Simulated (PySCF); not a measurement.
C₅H₉FO₂ (SMILES CCOC(=O)[C@H](C)F)

```json
{"atom": "C", "x (Å)": "2.4295", "y (Å)": "0.3300", "z (Å)": "-0.1305"}
{"atom": "C", "x (Å)": "1.7919", "y (Å)": "-0.8547", "z (Å)": "0.5799"}
{"atom": "O", "x (Å)": "0.4651", "y (Å)": "-0.5436", "z (Å)": "1.0140"}
{"atom": "C", "x (Å)": "-0.5103", "y (Å)": "-0.6800", "z (Å)": "0.1333"}
{"atom": "O", "x (Å)": "-0.3818", "y (Å)": "-1.0523", "z (Å)": "-1.0040"}
{"atom": "C", "x (Å)": "-1.8662", "y (Å)": "-0.2767", "z (Å)": "0.7122"}
{"atom": "C", "x (Å)": "-2.2682", "y (Å)": "1.0919", "z (Å)": "0.1748"}
{"atom": "F", "x (Å)": "-1.8133", "y (Å)": "-0.2408", "z (Å)": "2.0859"}
{"atom": "H", "x (Å)": "2.4229", "y (Å)": "1.2045", "z (Å)": "0.5157"}
{"atom": "H", "x (Å)": "3.4561", "y (Å)": "0.0884", "z (Å)": "-0.3899"}
{"atom": "H", "x (Å)": "1.8810", "y (Å)": "0.5567", "z (Å)": "-1.0416"}
{"atom": "H", "x (Å)": "2.3339", "y (Å)": "-1.1089", "z (Å)": "1.4925"}
{"atom": "H", "x (Å)": "1.7509", "y (Å)": "-1.7216", "z (Å)": "-0.0873"}
{"atom": "H", "x (Å)": "-2.6063", "y (Å)": "-1.0413", "z (Å)": "0.4429"}
{"atom": "H", "x (Å)": "-1.5456", "y (Å)": "1.8393", "z (Å)": "0.4947"}
{"atom": "H", "x (Å)": "-3.2487", "y (Å)": "1.3640", "z (Å)": "0.5570"}
{"atom": "H", "x (Å)": "-2.2977", "y (Å)": "1.0571", "z (Å)": "-0.9102"}
```

Geometry: GFN2-xTB.

Computed with PBE0/def2-SVPD, SCF density, gas phase in PySCF 2.14.0.

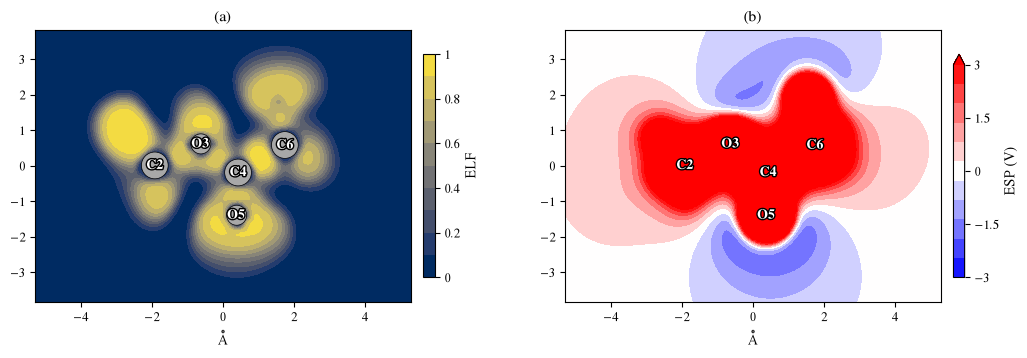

Figure 1. (a) ELF; (b) electrostatic potential on the plane of atoms C2, O3 and C4. Grey discs cover the atomic cores in the ELF map.

Read the bonding off the picture.

Atoms in the plane: C and O. C–O (1.20 Å): the ELF peaks at about 0.85 between the atoms (a short, multiple covalent bond). C–C (1.53 Å): the ELF peaks at about 1 between the atoms (localised, covalent bonding). C–O (1.32 Å): the ELF peaks at about 0.90 between the atoms (a shared but strongly polarised pair). The ELF also peaks beside O5, O3 and F8, away from the bonds: lone-pair regions. In this plane, outside the dense part of the molecule, the potential is most negative (−1.9 V) near O5.

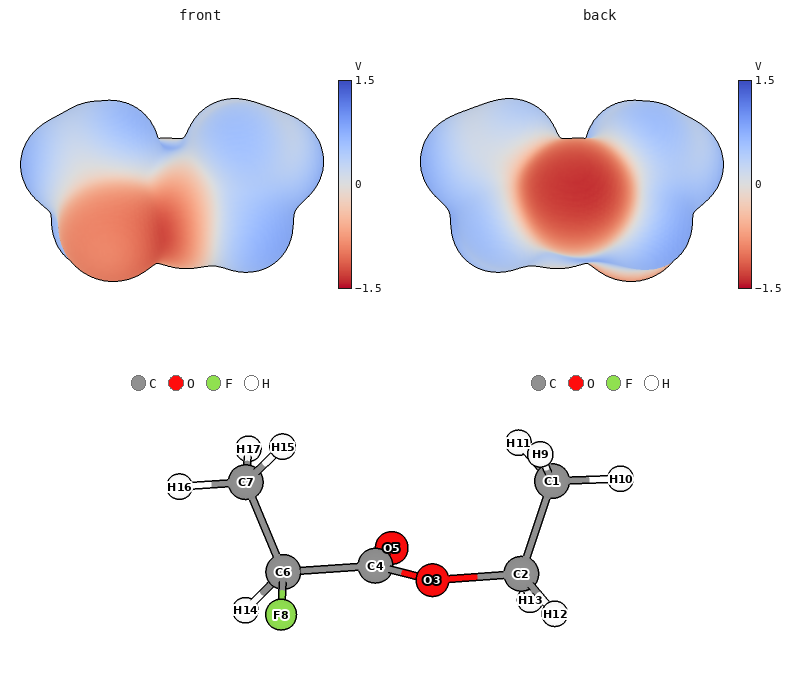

Figure 2. The molecular electrostatic potential painted on the density surface at 0.001 e/bohr³, seen from the front and from behind; the colour scale runs from red (negative) to blue (positive). The bare structure is drawn below in the same view.

Where is the surface potential most negative and most positive?

The most negative region (about −1.4 V) lies over O5, the most positive (about +0.8 V) over H12 and H14. O5 is a likely acceptor of a hydrogen bond.

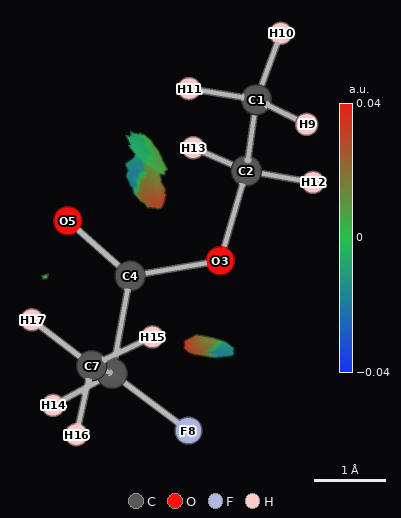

Figure 3. Non-covalent interaction (NCI) plot: the surface where the reduced density gradient is 0.6, for densities under 0.05 a.u., coloured by sign(λ₂)ρ; seen at an oblique angle.

Identify the weak interactions.

Between F8 and C6 on one side and O3 and C4 on the other: a weak contact, attractive (blue-green) on one side and crowded (olive to red) on the other; between O5 and C4 on one side and C2 and H13 on the other: a weak contact, attractive (blue-green) on one side and crowded (olive to red) on the other.

The TDDFT PBE0/def2-SVPD run behind this (17 atoms in its input) needed 38 s of wall time on one thread of Intel Xeon 6975P-C, with a peak memory of 1 GiB. The host was shared with other jobs, which can slow a run.
